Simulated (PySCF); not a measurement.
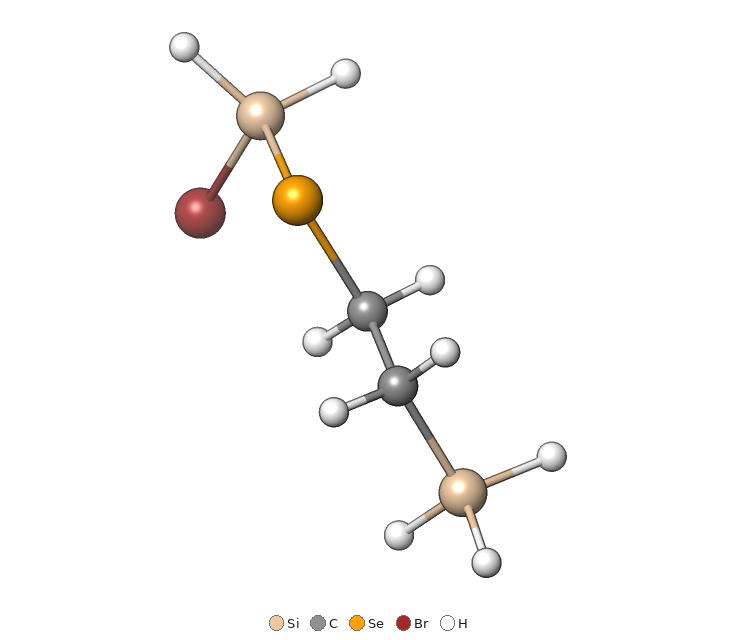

Every bond is drawn as one stick, whatever its order.

The geometry was computed by an optimisation with GFN2-xTB. No frequency run is at hand to confirm it as a minimum.

What is the molecular formula?

Answer. C2H9BrSeSi2, 15 atoms: 2 carbon, 9 hydrogen, 1 bromine, 1 selenium and 2 silicon.

How many bonds of each kind are drawn?

Answer. 5 Si–H, 4 C–H, 1 C–Si, 1 C–C, 1 C–Se, 1 Se–Si, 1 Br–Si.

Which point group does it belong to?

Answer. C1.

Time and hardware: the TDDFT CAM-B3LYP/def2-SVPD run behind this (15 atoms in its input) took 2.5 min of wall time on one thread of Arm Neoverse N1, with a peak memory of 1.2 GiB. The host was shared with other jobs.
